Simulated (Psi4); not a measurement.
**C2H (SMILES [C]#C): levels of theory compared**

Wanted: a comparison of 6 runs (U-wB97M-V/cc-pVTZ, UB2PLYP/cc-pVTZ, UB3LYP/cc-pVTZ, UBHLYP/cc-pVTZ, UCAM-B3LYP/cc-pVTZ, UM06-2X/cc-pVTZ) of C2H. 

The calculation is run with Psi4 1.11.

3 further runs of the same task are left out: 1 that didn't finish, 2 set aside as unsound or not needed.

### Step 1. The system as given

The species is C2H (3 atoms), meant as a doublet with charge 0. SMILES: `[C]#C`. One bond was lengthened or shortened from a relaxed shape.

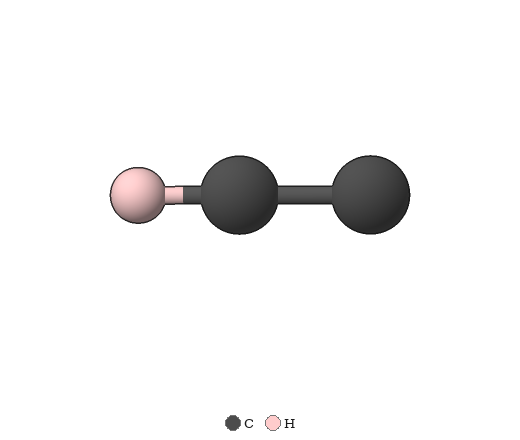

The structure, seen from a chosen angle (carbon dark grey, hydrogen pink).

### Step 2. A single-point energy at U-wB97M-V/cc-pVTZ (run 1)

File c2h.inp:

```
memory 1600 MB

molecule mol {
  0 2
  C      0.711198     1.012296     0.503068
  C     -0.023900    -0.034000    -0.016400
  H     -0.591400    -0.841800    -0.418800
  symmetry c1
}

set basis cc-pVTZ
set reference uks
set puream true
set e_convergence 1e-09
set d_convergence 1e-08
set scf_type pk
set dft_radial_points 99
set dft_spherical_points 590
set maxiter 200

e, wfn = energy('wb97m-v', return_wfn=True)
print_variables()
```

The run is started by

```bash
$ psi4 -i c2h.inp -o c2h.out -n 1
```

c2h.out:

```text
[...]
  Running in c1 symmetry.
[...]
  Nuclear repulsion =   18.078805746054577
[...]
  Multiplicity = 2
[...]
  Nalpha       = 7
  Nbeta        = 6
[...]
    Number of basis functions: 74
[...]
   @UKS iter   1:   -76.48595674376509   -8.38660e-01   4.96203e-03 DIIS/ADIIS
[...]
   @UKS iter  16:   -76.55558623938781   -4.91696e-12   8.49326e-09 DIIS
[...]
   @S^2 Observed:                8.349296858E-01
[...]
  @UKS Final Energy:   -76.55558623938781
   => Energetics <=
    Nuclear Repulsion Energy =             18.0788057460545772
    One-Electron Energy =                -137.6636031700328999
    Two-Electron Energy =                  50.6619193996963020
    DFT Exchange-Correlation Energy =      -7.6866149241906445
    Empirical Dispersion Energy =           0.0000000000000000
    VV10 Nonlocal Energy =                  0.0539067090848722
    Total Energy =                        -76.5555862393878073
[...]
 Multipole Moments:
 ------------------------------------------------------------------------------------
     Multipole            Electronic (a.u.)      Nuclear  (a.u.)        Total (a.u.)
 ------------------------------------------------------------------------------------
 L = 1.  Multiply by 2.5417464519 to convert [e a0] to [Debye]
 Dipole X            :         -1.1513142            1.4633474            0.3120331
 Dipole Y            :         -0.4672483            0.5958682            0.1286199
 Dipole Z            :         -0.0000000            0.0000000            0.0000000
 Magnitude           :                                                    0.3375022
[...]
```

Run time: 36 s. Hardware: 1 thread of Intel Xeon 6975P-C (Granite Rapids), shared host; peak memory 1.2 GiB.

### Step 3. The energy at UB2PLYP/cc-pVTZ (density fitting for correlation) (run 2)

File job.inp:

```
memory 1600 MB

molecule system {
  0 2
  C      0.711198     1.012296     0.503068
  C     -0.023900    -0.034000    -0.016400
  H     -0.591400    -0.841800    -0.418800
  units angstrom
  symmetry c1
  no_reorient
  no_com
}

set {
  reference uks
  puream true
  e_convergence 1e-09
  d_convergence 1e-08
  scf_type pk
  dft_radial_points 99
  dft_spherical_points 590
  num_frozen_docc 2
  maxiter 200
}

energy('b2plyp/cc-pVTZ')
```

The run is started by

```bash
$ psi4 -i job.inp -o job.out -n 1
```

job.out:

```text
[...]
  Running in c1 symmetry.
[...]
  Nuclear repulsion =   18.078805746054577
[...]
  Multiplicity = 2
[...]
  Nalpha       = 7
  Nbeta        = 6
[...]
    Number of basis functions: 74
[...]
   @UKS iter   1:   -76.33813753249221   -7.43576e-01   5.41367e-03 DIIS/ADIIS
[...]
   @UKS iter  17:   -76.43037234019116   -1.17097e-11   3.28003e-09 DIIS
[...]
   @S^2 Observed:                1.122044592E+00
[...]
  @UKS Final Energy:   -76.43037234019116
   => Energetics <=
    Nuclear Repulsion Energy =             18.0788057460545772
    One-Electron Energy =                -137.6483185104755194
    Two-Electron Energy =                  48.3830319516364185
    DFT Exchange-Correlation Energy =      -5.2438915274066344
    Empirical Dispersion Energy =           0.0000000000000000
    VV10 Nonlocal Energy =                  0.0000000000000000
    Total Energy =                        -76.4303723401911697
[...]
 Multipole Moments:
 ------------------------------------------------------------------------------------
     Multipole            Electronic (a.u.)      Nuclear  (a.u.)        Total (a.u.)
 ------------------------------------------------------------------------------------
 L = 1.  Multiply by 2.5417464519 to convert [e a0] to [Debye]
 Dipole X            :         -6.8478053            6.6752459           -0.1725594
 Dipole Y            :         -9.7471060            9.5014976           -0.2456084
 Dipole Z            :         -4.8484712            4.7265981           -0.1218731
 Magnitude           :                                                    0.3239649
[...]
```

Run time: 11 s. Hardware: 1 thread of Intel Xeon 6975P-C (Granite Rapids), shared host; peak memory 0.63 GiB.

Runs 3 to 5 aren't shown in full; the table further down has their settings and results.

### Step 4. Energy and forces at UM06-2X/cc-pVTZ (run 6)

File job.dat:

```
memory 1.6 GB

molecule geom {
  0 2
  C      0.711198     1.012296     0.503068
  C     -0.023900    -0.034000    -0.016400
  H     -0.591400    -0.841800    -0.418800
  symmetry c1
  no_reorient
  no_com
}

set {
  basis                cc-pVTZ
  reference            uks
  puream               true
  e_convergence        1e-09
  d_convergence        1e-08
  scf_type             pk
  dft_radial_points    99
  dft_spherical_points 590
  maxiter              200
}

E, wfn = gradient("m06-2x", return_wfn=True)
oeprop(wfn, "MAYER_INDICES", "MULLIKEN_CHARGES", "DIPOLE", title="M06-2X")
print_variables()
```

The run is started by

```bash
$ psi4 -i job.dat -o job.out -n 1
```

job.out:

```text
[...]
  Running in c1 symmetry.
[...]
  Nuclear repulsion =   18.078805746054577
[...]
  Multiplicity = 2
[...]
  Nalpha       = 7
  Nbeta        = 6
[...]
    Number of basis functions: 74
[...]
   @UKS iter   1:   -76.46827739012294   -7.00520e-01   5.71160e-03 ADIIS/DIIS
[...]
   @UKS iter  20:   -76.55915867744271   -2.14584e-12   4.72871e-09 DIIS
[...]
   @S^2 Observed:                8.361085153E-01
[...]
  @UKS Final Energy:   -76.55915867744271
   => Energetics <=
    Nuclear Repulsion Energy =             18.0788057460545772
    One-Electron Energy =                -137.6519197701502435
    Two-Electron Energy =                  48.2740533139467800
    DFT Exchange-Correlation Energy =      -5.2600979672938371
    Empirical Dispersion Energy =           0.0000000000000000
    VV10 Nonlocal Energy =                  0.0000000000000000
    Total Energy =                        -76.5591586774427242
[...]
  -Total Gradient:
     Atom            X                  Y                   Z
    ------   -----------------  -----------------  -----------------
       1        0.121956131652     0.173575348369     0.085926593738
       2       -0.123095246507    -0.175183937385    -0.086404154553
       3        0.001138873340     0.001608240358     0.000477264462
[...]
  Mulliken Charges: (a.u.)
   Center  Symbol    Alpha    Beta     Spin     Total
       1     C     3.68422  2.35730  1.32692 -0.04152
       2     C     2.90181  3.27610 -0.37429 -0.17791
       3     H     0.41397  0.36661  0.04736  0.21942
   Total alpha =  7.00000, Total beta =  6.00000, Total charge = -0.00000
  Mayer Bond Indices:
  Total Bond Index:
  Irrep: 1 Size: 3 x 3
[...]
```

Run time: 24 s. Hardware: 1 thread of Intel Xeon 6975P-C (Granite Rapids), shared host; peak memory 1.1 GiB.

### Step 5. All runs side by side

```
run                                              level  frozen core orbitals  fitting correlation  energy (Eh)  dipole moment (D)  HOMO energy (eV)  LUMO energy (eV)  wall time
  1                                  U-wB97M-V/cc-pVTZ                     0                    –   -76.555586               0.86            -10.21             -3.38       36 s
  2  UB2PLYP/cc-pVTZ (density fitting for correlation)                     2      density fitting   -76.521522                  –             -9.05             -3.35       11 s
  3                                     UB3LYP/cc-pVTZ                     0                    –   -76.593396               0.86             -7.75             -5.89       15 s
  4                                     UBHLYP/cc-pVTZ                     0                    –   -76.536756               0.85             -9.06             -4.11       11 s
  5                                 UCAM-B3LYP/cc-pVTZ                     0                    –   -76.541072               0.86             -9.37             -4.31       13 s
  6                                    UM06-2X/cc-pVTZ                     0                    –   -76.559159               0.82             -9.12             -5.03       24 s
```

### Step 6. Summary of results

| quantity | value |
| --- | --- |
| run 6: total energy | -76.55916 Eh |
| run 6: dipole moment | 0.82 D |
| run 6: HOMO energy (highest over α and β) | -9.12 eV |
| run 6: LUMO energy (lowest over α and β) | -5.03 eV |
| run 6: ⟨S²⟩ | 0.836 |
| run 6: largest force on an atom | 11.873 eV/Å |

What this shows: Over runs 1, 3, 4, 5, 6 the dipole moment (its size) runs from 0.82 D (UM06-2X/cc-pVTZ) to 0.86 D (UB3LYP/cc-pVTZ). Totals of different functionals can't be ranked against each other. Spin contamination of the reference: run 2 ⟨S²⟩ = 1.12, run 4 ⟨S²⟩ = 0.98, run 5 ⟨S²⟩ = 0.86. All runs together took 1.8 min, the longest 36 s.
